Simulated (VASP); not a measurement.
# Pb/SnS2/Pb: a layered stack, part 2 of 3

Aim: relax the stack and read the potential and the states layer by layer.

VASP 6.6.1; PBE; plane waves and PAW (Pb, S, Sn).

So far: The structure; Surface relaxation.

### 2. Surface relaxation (continued)

Relaxation path (22 of 47):

| step | energy less that of the first step (eV) | largest force (eV/Å) |
| --- | --- | --- |
| 1 | 0.0000 | 0.5934 |
| 3 | -0.0406 | 0.2195 |
| 5 | -0.0601 | 0.1333 |
| 8 | -0.0673 | 0.1881 |
| 10 | -0.0704 | 0.0686 |
| 12 | -0.0732 | 0.0906 |
| 14 | -0.0843 | 0.2454 |
| 16 | -0.0873 | 0.1727 |
| 19 | -0.0943 | 0.1189 |
| 21 | -0.0945 | 0.1040 |
| 23 | -0.0955 | 0.0398 |
| 25 | -0.0955 | 0.0399 |
| 27 | -0.0960 | 0.0396 |
| 29 | -0.0985 | 0.1066 |
| 32 | -0.1014 | 0.0808 |
| 34 | -0.1010 | 0.1376 |
| 36 | -0.1017 | 0.0992 |
| 38 | -0.1023 | 0.0812 |
| 40 | -0.1034 | 0.0378 |
| 43 | -0.1034 | 0.0384 |
| 45 | -0.1037 | 0.0330 |
| 47 | -0.1045 | 0.0244 |

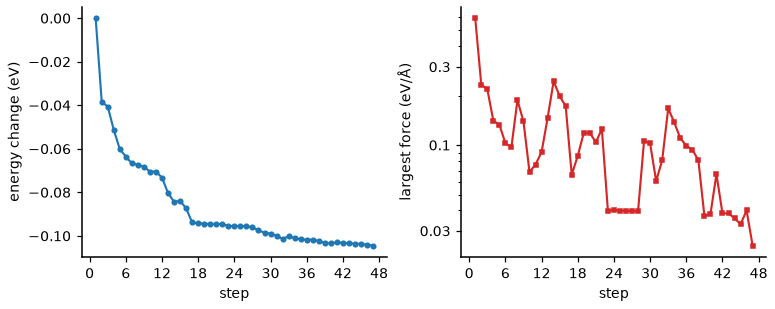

Energy and largest force along the relaxation.

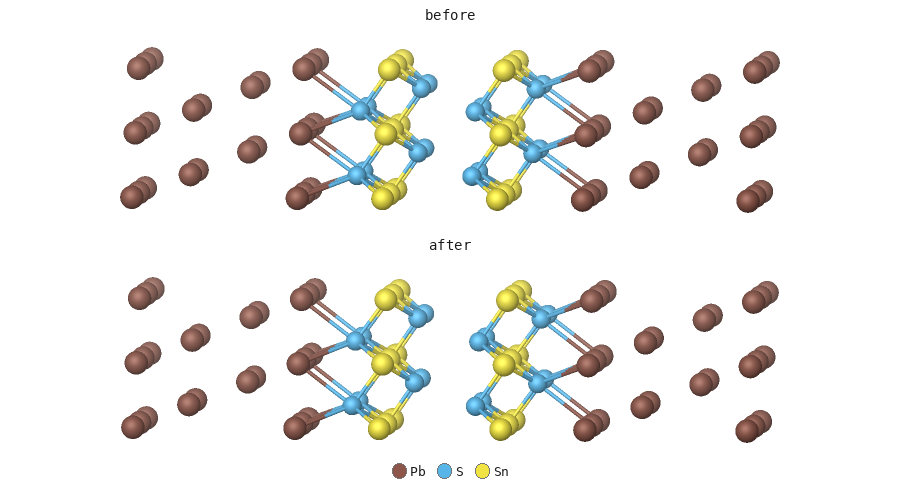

Before and after, at one scale. Bonds to atoms that aren't drawn are left out.

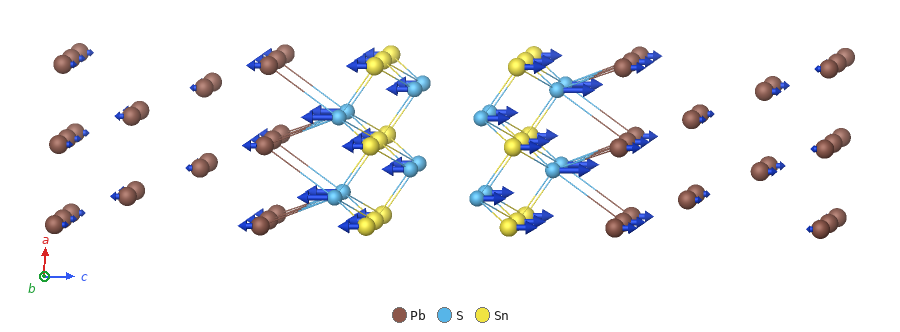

Displacements in the relaxation, exaggerated; the longest in the cell stands for 0.25 Å. Bonds to atoms that aren't drawn are left out. 2×2×1 cells are drawn. Some periodic images of atoms are drawn too.

The atoms that moved most (Å):

| atom | dx | dy | dz | length |
| --- | --- | --- | --- | --- |
| S9 | 0.000 | 0.000 | -0.254 | 0.254 |
| S12 | 0.000 | 0.000 | 0.254 | 0.254 |
| S11 | 0.000 | 0.000 | 0.181 | 0.181 |
| S10 | 0.000 | 0.000 | -0.181 | 0.181 |
| Sn13 | 0.000 | 0.000 | -0.172 | 0.172 |
| Sn14 | 0.000 | 0.000 | 0.172 | 0.172 |
| Pb5 | 0.000 | 0.000 | 0.120 | 0.120 |
| Pb4 | 0.000 | 0.000 | -0.120 | 0.120 |

Final coordinates:

```xyz
14
Lattice="3.6800 0.0000 0.0000 -1.8400 3.1870 0.0000 0.0000 0.0000 47.6618" Properties=species:S:1:pos:R:3
Pb    0.0000    0.0000    8.0528
Pb    0.0000    2.1246   10.7573
Pb    1.8400    1.0623   13.6126
Pb    0.0000    0.0000   16.3812
Pb    0.0000    0.0000   31.2806
Pb    0.0000    2.1246   34.0492
Pb    1.8400    1.0623   36.9045
Pb    0.0000    0.0000   39.6089
S     0.0000    2.1246   19.1469
S     1.8400    1.0623   22.1796
S     0.0000    2.1246   25.4821
S     1.8400    1.0623   28.5149
Sn    0.0000    0.0000   20.7089
Sn    0.0000    0.0000   26.9528
```

This step gave:

- electronic cycles: 346
- electrons: 64
- free energy (TOTEN): -54.4058 eV
- energy at zero smearing: -54.3038 eV
- Fermi energy: 2.129 eV
- metallic: yes
- dipole moment: 0, 0, 0 e·Å

The run ended after 47 ionic steps, 0.104 eV below its first step, once the forces on the free atoms met EDIFFG = -0.03.

### 3. Potential and states of the slab

A static run writes the electrostatic potential without exchange and correlation (LVHAR), which is flat in the vacuum and gives the level to count from. The dipole correction cancels the field that unlike faces would set up across the vacuum.

INCAR

```
SYSTEM = SnPb4S2
PREC = Normal
ENCUT = 300
EDIFF = 1E-06
NELM = 120
ISMEAR = -1
SIGMA = 0.1
LREAL = Auto
ALGO = Fast
GGA = PE
NBANDS = 64
LORBIT = 11
LWAVE = .FALSE.
LCHARG = .TRUE.
IDIPOL = 3
LDIPOL = .TRUE.
DIPOL = 0.5 0.5 0.5
LVHAR = .TRUE.
LVACPOTAV = .TRUE.
LELF = .TRUE.
NEDOS = 1500
```

POSCAR

```
SnPb4S2
1.0
    3.6800000000      0.0000000000      0.0000000000
   -1.8400000000      3.1869734859      0.0000000000
    0.0000000000      0.0000000000     47.6617617562
Pb S Sn
8 4 2
Direct
    0.0000000000      0.0000000000      0.1689578192
    0.3333333300      0.6666666700      0.2257004431
    0.6666666700      0.3333333300      0.2856079202
    0.0000000000      0.0000000000      0.3436969418
    0.0000000000      0.0000000000      0.6563030582
    0.3333333300      0.6666666700      0.7143920798
    0.6666666700      0.3333333300      0.7742995569
    0.0000000000      0.0000000000      0.8310421808
    0.3333333300      0.6666666700      0.4017235160
    0.6666666700      0.3333333300      0.4653551979
    0.3333333300      0.6666666700      0.5346448021
    0.6666666700      0.3333333300      0.5982764840
    0.0000000000      0.0000000000      0.4344977668
    0.0000000000      0.0000000000      0.5655022332
```

KPOINTS

```
Automatic mesh
0
Gamma
8 8 1
0 0 0
```

Potentials, in the order of the species: Pb, S and Sn (PBE family, release 64).

Started as:

```
$ mpirun -np 4 vasp_std
```

Log:

```text
[banner, memory and clock lines left out]
running    4 mpi-ranks, on    1 nodes
 distrk:  each k-point on    4 cores,    1 groups
 distr:  one band on    1 cores,    4 groups

 POSCAR found type information on POSCAR PbS Sn
 POSCAR found :  3 types and      14 ions
 LDA part: xc-table for (Slater+PW92), standard interpolation
 POSCAR, INCAR and KPOINTS ok, starting setup
 FFT: planning ... GRIDC
 FFT: planning ... GRID_SOFT
 FFT: planning ... GRID
 WAVECAR not read
 entering main loop
       N       E                     dE             d eps       ncg     rms          rms(c)
DAV:   1     0.253581066296E+03    0.25358E+03   -0.14843E+04  1304   0.493E+02
DAV:   2    -0.220279257299E+02   -0.27561E+03   -0.25665E+03  1672   0.114E+02
DAV:   3    -0.547276559489E+02   -0.32700E+02   -0.31969E+02  1584   0.417E+01
DAV:   4    -0.558574846675E+02   -0.11298E+01   -0.11266E+01  1704   0.859E+00
DAV:   5    -0.558801270375E+02   -0.22642E-01   -0.22637E-01  1648   0.122E+00    0.165E+01
RMM:   6    -0.682829906721E+02   -0.12403E+02   -0.15005E+00  1559   0.205E+00    0.190E+01
RMM:   7    -0.652241645518E+02    0.30588E+01   -0.16445E+00  1593   0.193E+00    0.143E+01
RMM:   8    -0.575768178641E+02    0.76473E+01   -0.67325E-01  1593   0.141E+00    0.615E+00
RMM:   9    -0.555197810511E+02    0.20570E+01   -0.71566E-01  1656   0.139E+00    0.463E+00
RMM:  10    -0.545552196201E+02    0.96456E+00   -0.97715E-02  1401   0.692E-01    0.250E+00
RMM:  11    -0.544997551010E+02    0.55465E-01   -0.28559E-02  1606   0.354E-01    0.205E+00
RMM:  12    -0.544198441343E+02    0.79911E-01   -0.42513E-02  1584   0.402E-01    0.101E+00
RMM:  13    -0.544068351155E+02    0.13009E-01   -0.28119E-02  1609   0.346E-01    0.284E-01
RMM:  14    -0.544065627552E+02    0.27236E-03   -0.50840E-03  1695   0.180E-01    0.188E-01
RMM:  15    -0.544059696052E+02    0.59315E-03   -0.80280E-04  1578   0.836E-02    0.814E-02
RMM:  16    -0.544056893143E+02    0.28029E-03   -0.26338E-04  1619   0.456E-02    0.305E-02
RMM:  17    -0.544056777147E+02    0.11600E-04   -0.54232E-05  1642   0.207E-02    0.197E-02
RMM:  18    -0.544056834461E+02   -0.57314E-05   -0.36979E-05  1592   0.139E-02    0.101E-02
RMM:  19    -0.544057038384E+02   -0.20392E-04   -0.84999E-06  1568   0.718E-03    0.696E-03
RMM:  20    -0.544057347607E+02   -0.30922E-04   -0.19699E-05  1595   0.615E-03    0.519E-03
RMM:  21    -0.544057378494E+02   -0.30887E-05   -0.12741E-06  1274   0.268E-03    0.285E-03
RMM:  22    -0.544057521713E+02   -0.14322E-04   -0.93542E-07  1294   0.181E-03    0.240E-03
RMM:  23    -0.544057703101E+02   -0.18139E-04   -0.75110E-07  1310   0.140E-03    0.111E-03
RMM:  24    -0.544057873830E+02   -0.17073E-04   -0.44293E-07  1234   0.102E-03    0.187E-03
RMM:  25    -0.544057944789E+02   -0.70959E-05   -0.16714E-07  1050   0.831E-04    0.575E-04
RMM:  26    -0.544057979158E+02   -0.34370E-05   -0.28074E-08   782   0.476E-04    0.613E-04
RMM:  27    -0.544057997076E+02   -0.17918E-05   -0.37201E-08   783   0.465E-04    0.321E-04
RMM:  28    -0.544058000162E+02   -0.30854E-06   -0.85972E-09   632   0.423E-04
|                                                                             |
|           W    W    AA    RRRRR   N    N  II  N    N   GGGG   !!!           |
|           W    W   A  A   R    R  NN   N  II  NN   N  G    G  !!!           |
|           W    W  A    A  R    R  N N  N  II  N N  N  G       !!!           |
|           W WW W  AAAAAA  RRRRR   N  N N  II  N  N N  G  GGG   !            |
|           WW  WW  A    A  R   R   N   NN  II  N   NN  G    G                |
|           W    W  A    A  R    R  N    N  II  N    N   GGGG   !!!           |
|                                                                             |
|     Did not find any points to average over, which means that no vacuum     |
|     field-free region was found. Please increase the size of  your cell     |
|     in the dimension of the dipole correction to obtain accurate            |
|     workfunction values.                                                    |
|                                                                             |

   1 F= -.54405800E+02 E0= -.54303787E+02  d E =-.204026E+00
```

It took 42 s on 4 MPI ranks of AMD EPYC 7R43, shared host; peak memory 0.55 GiB; 2.8 min of CPU time.

Parts of OUTCAR (step 3):

```text
The static configuration has the point symmetry D_3d.

 Found     10 irreducible k-points:

   k-points           NKPTS =     10   k-points in BZ     NKDIM =     10   number of bands    NBANDS=     64

   NELECT =      64.0000    total number of electrons

 E-fermi :   2.1284

 k-point     1 :       0.0000    0.0000    0.0000
  band No.  band energies     occupation
    ...
     24       0.3984      2.00000
     25       0.4278      2.00000
     26       0.4278      2.00000
     27       1.4151      1.99840
     28       1.6077      1.98910
     29       2.7952      0.00254
     30       3.1532      0.00007
     31       4.1804      0.00000
     32       4.2163      0.00000
     33       4.6230      0.00000
    ...

 k-point     2 :       0.1250    0.0000    0.0000
  band No.  band energies     occupation
    ...
     24       0.0950      2.00000
     25       0.4573      2.00000
     26       0.4994      2.00000
     27       1.7458      1.95735
     28       1.8042      1.92481
     29       3.1684      0.00006
     30       3.3385      0.00001
     31       4.1079      0.00000
     32       4.1269      0.00000
     33       4.8151      0.00000
    ...

  Total       -2.6437835     -2.6437835      0.8514747     -0.0000000      0.0000000      0.0000000
  in kB       -7.5777471     -7.5777471      2.4405401     -0.0000000      0.0000000      0.0000000
  external PRESSURE =      -4.2383180 kB  Pullay stress =       0.0000000 kB

 POSITION                                       TOTAL-FORCE (eV/Angst)
 -----------------------------------------------------------------------------------
      0.00000      0.00000      8.05283         0.000000     -0.000000     -0.007489
     -0.00000      2.12465     10.75728        -0.000000      0.000000     -0.015208
      1.84000      1.06232     13.61258         0.000000      0.000000     -0.015919
      0.00000      0.00000     16.38120         0.000000      0.000000     -0.024014
      0.00000      0.00000     31.28056         0.000000      0.000000      0.024014
     -0.00000      2.12465     34.04919         0.000000     -0.000000      0.015919
      1.84000      1.06232     36.90448         0.000000      0.000000      0.015208
      0.00000      0.00000     39.60893         0.000000      0.000000      0.007489
     -0.00000      2.12465     19.14685        -0.000000     -0.000000      0.003370
      1.84000      1.06232     22.17965        -0.000000      0.000000      0.016548
     -0.00000      2.12465     25.48211        -0.000000      0.000000     -0.016548
      1.84000      1.06232     28.51491         0.000000      0.000000     -0.003370
      0.00000      0.00000     20.70893         0.000000     -0.000000     -0.009658
      0.00000      0.00000     26.95283         0.000000      0.000000      0.009658
 -----------------------------------------------------------------------------------
    total drift:                               -0.000000      0.000000      0.000000

  FREE ENERGIE OF THE ION-ELECTRON SYSTEM (eV)
  ---------------------------------------------------
  free  energy   TOTEN  =       -54.4058000162 eV

  energy  without entropy=      -54.2017739621  energy(sigma->0) =      -54.30378699

 vacuum level on the upper side and lower side of the slab         6.068         6.068

 total charge
# of ion       s       p       d       tot
------------------------------------------
    1        1.728   1.220   0.042   2.990
    2        1.744   1.266   0.059   3.069
    3        1.731   1.278   0.056   3.065
    4        1.746   1.137   0.053   2.937
    5        1.746   1.137   0.053   2.937
    6        1.731   1.278   0.056   3.065
    7        1.744   1.266   0.059   3.069
    8        1.728   1.220   0.042   2.990
    9        1.366   2.327   0.000   3.693
   10        1.367   2.327   0.000   3.695
   11        1.367   2.327   0.000   3.695
   12        1.366   2.327   0.000   3.693
   13        1.293   1.473   0.353   3.119
   14        1.293   1.473   0.353   3.119
--------------------------------------------------
tot         21.952  22.055   1.128  45.135

[... 7 parts as in an earlier step ...]

[... 6 further parts left out ...]
```

This step gave:

* electronic cycles: 28
* Fermi energy: 2.128 eV
* DOS at the Fermi level: 6.166 states/eV/cell
* vacuum levels: 6.068, 6.068 eV
* work functions of the upper and lower face: 3.940, 3.940 eV

The density of states has structure finer than the step of the table below, so its rows give means over 1 eV, whole bins alone (the curve runs from -12.0 to 8.00 eV). Peaks (eV: height): total -2.2: 13.2, 2.6: 9.53, 4.7: 14.0, 5.5: 11.7; Pb s -9.0: 2.96, -8.0: 5.16, -7.5: 5.75, -7.0: 6.03; Pb p -1.9: 4.53, 2.6: 5.31, 3.3: 4.26, 4.5: 4.06; Pb d 1.1: 0.410, 2.6: 0.559, 6.3: 1.05, 7.2: 0.847; S p -4.0: 2.14, -2.3: 4.23, 0.9: 1.10, 4.7: 1.43.

The density of states by energy, zero at the Fermi level; means over each step; values in states/eV/cell:

| energy (eV) | total | Pb s | Pb p | Pb d | S p | Sn s | Sn p |
| --- | --- | --- | --- | --- | --- | --- | --- |
| -11 | 0.536 | 0.412 | 0.0111 | 0 | 3.1e-4 | 3.0e-4 | 1.2e-4 |
| -10 | 2.04 | 1.54 | 0.0877 | 0.00231 | 0.00244 | 0.00216 | 6.7e-4 |
| -9 | 3.30 | 2.47 | 0.163 | 0.0117 | 0.0191 | 0.0499 | 0.00182 |
| -8 | 7.78 | 4.50 | 0.192 | 0.0335 | 0.332 | 1.20 | 0.0125 |
| -7 | 6.18 | 4.02 | 0.0803 | 0.0233 | 0.235 | 0.649 | 0.0122 |
| -6 | 1.20 | 0.0572 | 0.00947 | 5.1e-4 | 0.320 | 0.0433 | 0.259 |
| -5 | 3.03 | 0.0388 | 0.0275 | 0.00195 | 0.946 | 0.00683 | 0.688 |
| -4 | 4.99 | 0.0335 | 0.186 | 0.00594 | 1.75 | 0.0252 | 0.925 |
| -3 | 7.14 | 0.0720 | 1.45 | 0.0349 | 2.15 | 0.0233 | 0.451 |
| -2 | 11.8 | 0.298 | 3.56 | 0.116 | 3.05 | 0.0183 | 0.192 |
| -1 | 5.11 | 0.282 | 2.68 | 0.122 | 0.253 | 0.0276 | 0.0196 |
| 0 | 6.15 | 0.268 | 2.71 | 0.167 | 0.504 | 0.357 | 0.0480 |
| 1 | 7.69 | 0.160 | 3.09 | 0.315 | 0.868 | 0.610 | 0.0739 |
| 2 | 7.35 | 0.198 | 3.97 | 0.348 | 0.174 | 0.0766 | 0.102 |
| 3 | 8.38 | 0.110 | 4.02 | 0.423 | 0.216 | 0.0195 | 0.497 |
| 4 | 10.9 | 0.110 | 3.52 | 0.373 | 0.696 | 0.0122 | 1.69 |
| 5 | 11.8 | 0.0892 | 2.84 | 0.406 | 1.11 | 0.0115 | 1.78 |
| 6 | 8.33 | 0.0843 | 1.70 | 0.802 | 0.271 | 0.00642 | 0.316 |
| 7 | 5.62 | 0.0830 | 0.334 | 0.706 | 0.176 | 0.00684 | 0.0849 |

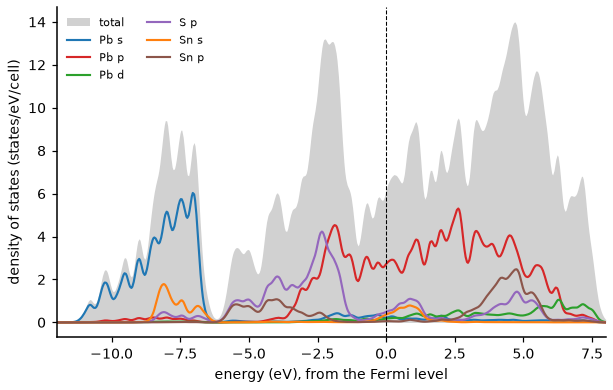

Density of states against energy.

The planar average of the electrostatic potential oscillates, so the rows of the table below give means over windows of 2.5 Å about each position, cut where the curve ends. Its maxima inside the range that stand out by 2 % of the span (Å: eV): 9.4: 1.08, 12.1: 1.60, 15.0: 1.27, 17.9: 2.66, 19.9: -5.72, 21.4: -6.89, 23.8: 4.74, 26.2: -6.89, 27.8: -5.72, 29.7: 2.66, 32.7: 1.27, 35.5: 1.60, 38.2: 1.08. Its minima: 8.1: -9.25, 10.8: -9.25, 13.6: -9.22, 16.3: -9.33, 19.2: -10.3, 20.8: -9.75, 22.1: -10.5, 25.5: -10.5, 26.9: -9.75, 28.5: -10.3, 31.3: -9.33, 34.0: -9.22, 36.9: -9.25, 39.6: -9.25.

Zero at the Fermi level. The planar average of the electrostatic potential by height; means over each step:

| height (Å) | planar average of the electrostatic potential (eV) |
| --- | --- |
| 0.0 | 3.94 |
| 2.5 | 3.94 |
| 5.0 | 3.84 |
| 7.5 | -3.91 |
| 10.0 | -4.45 |
| 12.5 | -3.54 |
| 15.0 | -3.92 |
| 17.5 | -2.52 |
| 20.0 | -8.31 |
| 22.5 | -3.54 |
| 25.0 | -2.76 |
| 27.5 | -8.33 |
| 30.0 | -2.38 |
| 32.5 | -3.96 |
| 35.0 | -3.72 |
| 37.5 | -4.59 |
| 40.0 | -4.36 |
| 42.5 | 3.79 |
| 45.0 | 3.94 |
| 47.5 | 3.94 |

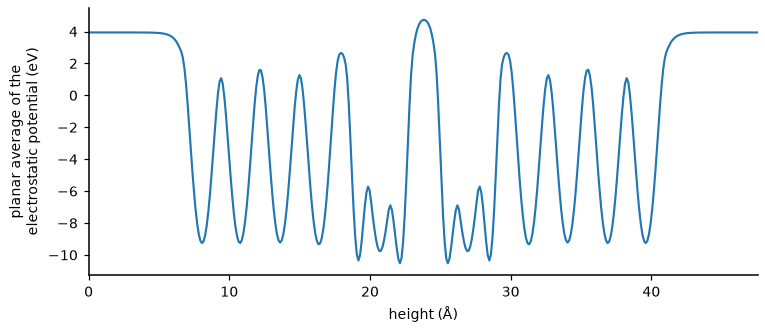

Planar average of the electrostatic potential against height.

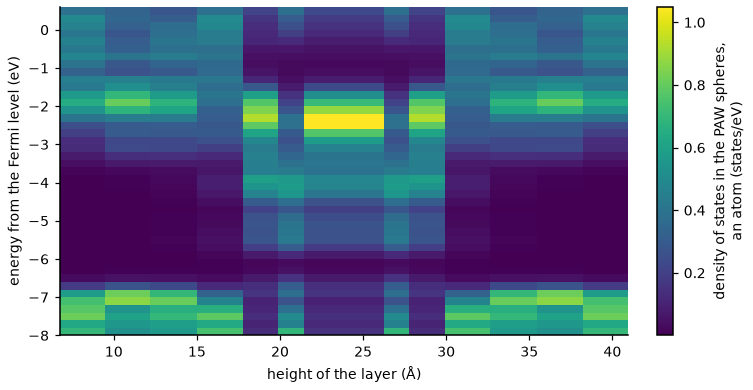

Density of states in the PAW spheres, an atom over height of the layer and energy from the Fermi level.

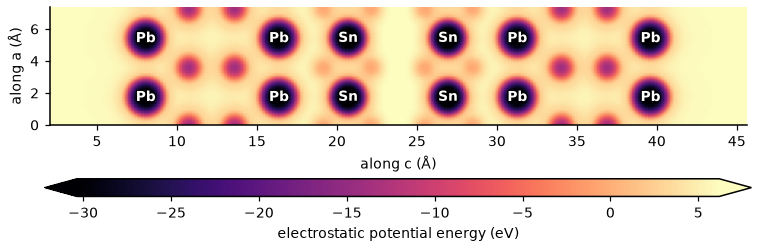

Electrostatic potential energy in the ca plane at fractional y = 0.000, with atoms of Pb and Sn within 0.2 Å of it. With pseudopotentials it is smooth inside the atoms' cores, unlike the true potential. The map starts off the cell's origin, so that atoms lie inside it. The far vacuum is left out of the map.

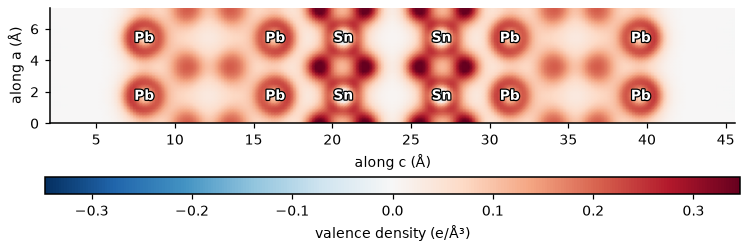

Valence density in the ca plane at fractional y = 0.000, with atoms of Pb and Sn within 0.2 Å of it. It is the smooth field of the valence electrons, not physical close to the nuclei. The map starts off the cell's origin, so that atoms lie inside it. The far vacuum is left out of the map.

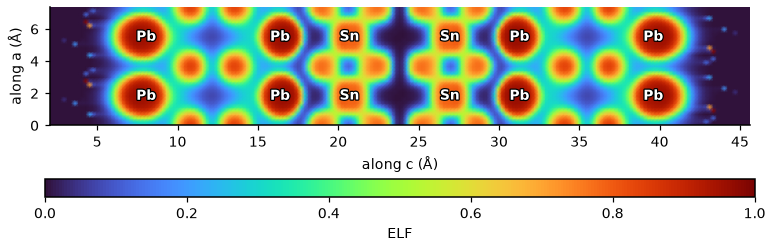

ELF in the ca plane at fractional y = 0.000, with atoms of Pb and Sn within 0.2 Å of it. It is the smooth field of the valence electrons, not physical close to the nuclei. The map starts off the cell's origin, so that atoms lie inside it. The far vacuum is left out of the map.

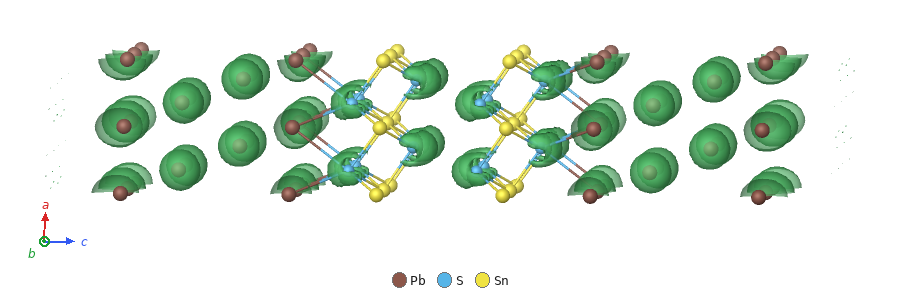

Surface of ELF = 0.85. 2×2×1 cells are drawn. Bonds to atoms that aren't drawn are left out.

The map of layer states is cut here 0.5 eV above the Fermi level, so it leaves out the states above that.

The vacuum level lies 3.94 eV above the Fermi level at the upper face; both faces agree, as the slab has next to no dipole.

The program found no field-free point at its default tolerance, but its printed level agrees with the flat part of the planar average.

On this mesh the fine structure of the density of states is sampling noise, and high empty states may be cut by the number of bands.

### 4. Derived quantities

This step: slab, PBE; plane waves and PAW (VASP 6.6.1).

No new run; the numbers come from the runs before.

(Continued in part 3 of 3.)

[Lines on the potential files, build, host, timing and source positions are cut from VASP's logs without a mark.]

[Logs are printed without paths, hosts, clocks, repeated set-up lines and the standing remarks that a program may print on its own settings, such as how far it seeks lower states.]

[Hosts, paths, dates, database ids (printed as entryN), source tags and the programs' standing remarks are cut or masked in the printed files.]

[Runs that stopped without an error message from VASP are left out.]

[In band tables of VASP the shares of atoms and orbitals are scaled to a sum of 1 inside the atoms' spheres.]
